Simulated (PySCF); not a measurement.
C7H4FNO: NMR shielding calculation

The run: NMR shielding calculation of C7H4FNO, SMILES C#Cc1cc[n+]([O-])cc1F. Method and program: GIAO PBE0/pcSseg-1 NMR shielding, non-relativistic, gas phase (PySCF 2.14.0).

The geometry comes from this level: GFN2-xTB, MD frame at 1000 fs, 300 K. It belongs to a series of runs on one base structure; here: MD frame at 1000 fs, 300 K. Figures and captions count atoms from 1; the log counts them from 0 in places.

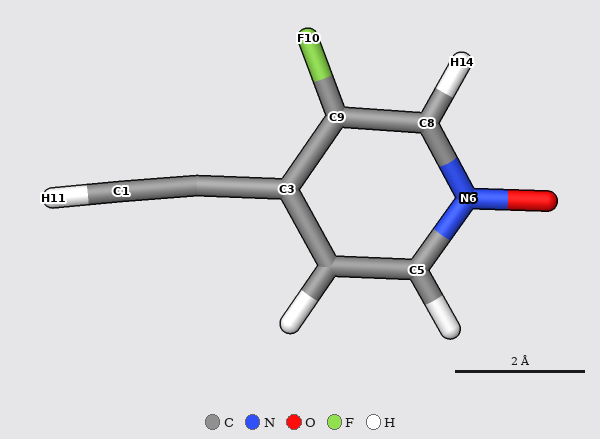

The input geometry (stick view, seen at a tilt; atoms are numbered from 1 in the order of the input). Bond lengths as drawn: C–C 1.18 to 1.42 Å, C–F 1.33 Å, C–H 1.07 to 1.10 Å, C–N 1.37 Å and N–O 1.24 Å.

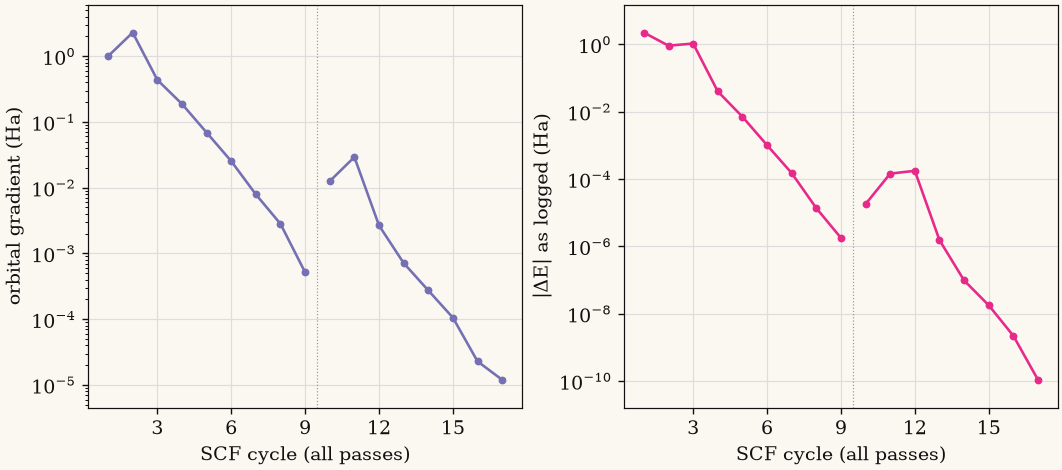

Convergence of the self-consistent field: orbital gradient and size of the energy change against the SCF cycle. The dotted line marks the change from a coarse to the final integration grid. The first 9 cycles use a coarse grid, the final grid takes over at cycle 10, and the field converges after 17 cycles in all.

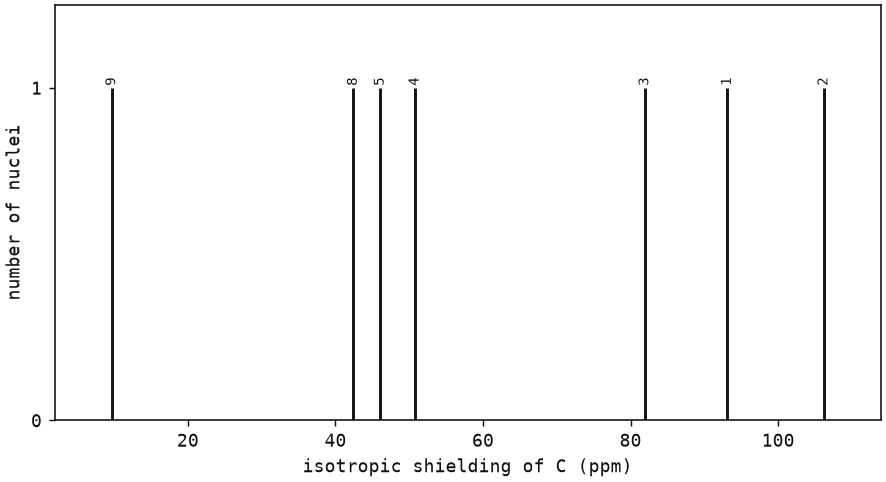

Isotropic shieldings of the carbon nuclei in this fixed geometry, labelled by atom number; shielding grows to the right, so chemical shift grows to the left. The least shielded is C9 (9.7 ppm), the most shielded C2 (106.2 ppm).

These pictures come from the run below.

### Input file
```
{"job": {"kind": "nmr", "xc": "PBE0", "basis": "pcSseg-1", "pop": false}, "charge": 0, "multiplicity": 1}
C      1.916900    -1.095700     3.502100
C      1.247500    -0.724600     2.599100
C      0.666500    -0.335000     1.363600
C      0.501300    -1.256500     0.351800
C     -0.236300    -0.968800    -0.761500
N     -0.749100     0.284300    -0.998000
O     -1.394300     0.570300    -2.021200
C     -0.443500     1.262600    -0.086500
C      0.235300     0.964900     1.114200
F      0.339400     1.987400     1.952000
H      2.520800    -1.454400     4.321000
H      0.896000    -2.264100     0.525200
H     -0.398200    -1.689700    -1.537300
H     -0.888000     2.259100    -0.134700
```

The first line tells a small driver script what to run in PySCF; the rest is the geometry in Å.

Command:
```bash
OMP_NUM_THREADS=1 python <driver script> task.json out
```

### Log
```
coarse grid: 13320 points
cycle   1  E = -497.9429605347  dE =  2.236e+00  |g| = 9.967e-01  |ddm| = 3.970e+00
cycle   2  E = -497.0308276397  dE =  9.121e-01  |g| = 2.282e+00  |ddm| = 3.602e+00
cycle   3  E = -498.0873575207  dE = -1.057e+00  |g| = 4.357e-01  |ddm| = 3.054e+00
cycle   4  E = -498.1273720761  dE = -4.001e-02  |g| = 1.877e-01  |ddm| = 6.166e-01
cycle   5  E = -498.1344353394  dE = -7.063e-03  |g| = 6.896e-02  |ddm| = 2.170e-01
cycle   6  E = -498.1354465592  dE = -1.011e-03  |g| = 2.532e-02  |ddm| = 7.833e-02
cycle   7  E = -498.1355960567  dE = -1.495e-04  |g| = 7.903e-03  |ddm| = 2.643e-02
cycle   8  E = -498.1356096586  dE = -1.360e-05  |g| = 2.815e-03  |ddm| = 7.931e-03
cycle   9  E = -498.1356114365  dE = -1.778e-06  |g| = 5.166e-04  |ddm| = 2.651e-03
final grid: 133752 points
cycle  10  E = -498.2107384590  dE = -1.796e-05  |g| = 1.254e-02  |ddm| = 4.953e-02
cycle  11  E = -498.2105942368  dE =  1.442e-04  |g| = 2.921e-02  |ddm| = 3.888e-02
cycle  12  E = -498.2107690121  dE = -1.748e-04  |g| = 2.664e-03  |ddm| = 3.002e-02
cycle  13  E = -498.2107705415  dE = -1.529e-06  |g| = 7.146e-04  |ddm| = 2.950e-03
cycle  14  E = -498.2107706383  dE = -9.683e-08  |g| = 2.739e-04  |ddm| = 8.385e-04
cycle  15  E = -498.2107706560  dE = -1.768e-08  |g| = 1.054e-04  |ddm| = 3.198e-04
cycle  16  E = -498.2107706582  dE = -2.190e-09  |g| = 2.282e-05  |ddm| = 1.056e-04
cycle  17  E = -498.2107706583  dE = -1.079e-10  |g| = 1.197e-05  |ddm| = 3.160e-05
converged SCF energy = -498.2107706583

GIAO shielding tensors (ppm)
atom      isotropic    diamagn.    paramagn.     s11        s22        s33       span
  0 C       93.082     257.834    -164.751     27.725     43.634    207.888    180.163
  1 C      106.163     246.510    -140.347      8.513     13.016    296.960    288.448
  2 C       81.908     261.820    -179.911     18.785     59.530    167.410    148.625
  3 C       50.751     254.208    -203.456    -57.858     49.358    160.753    218.612
  4 C       46.043     247.472    -201.429    -27.671     38.774    127.024    154.695
  5 N      -78.148     317.597    -395.744   -185.916   -171.909    123.382    309.298
  6 O     -182.036     397.071    -579.107   -555.738   -179.504    189.134    744.872
  7 C       42.398     250.378    -207.980    -26.950     35.759    118.384    145.335
  8 C        9.655     252.530    -242.874    -84.372     24.443     88.895    173.267
  9 F      292.644     471.744    -179.100    225.349    267.883    384.700    159.350
 10 H       27.979      31.031      -3.052     23.844     24.455     35.640     11.796
 11 H       23.929      29.891      -5.962     20.928     22.843     28.015      7.086
 12 H       23.912      29.487      -5.574     21.041     24.270     26.427      5.386
 13 H       23.056      28.833      -5.777     20.207     22.042     26.919      6.713
```

### Summary

| quantity | value |
| --- | --- |
| outcome | converged |
| total energy | −498.210771 hartree |
| HOMO | −6.64 eV |
| LUMO | −1.96 eV |
| dipole moment | 3.28 D |
| isotropic shielding, C | 9.7 to 106.2 ppm |
| isotropic shielding, N | −78.1 ppm |
| isotropic shielding, O | −182.0 ppm |
| isotropic shielding, F | 292.6 ppm |
| isotropic shielding, H | 23.1 to 28.0 ppm |
| hardware | 1 CPU thread, shared host |
| wall time | 64 s |
| peak memory | 0.87 GiB |

Hardware used: one thread of Intel Xeon at 2.5 GHz. The machine was shared with other jobs.
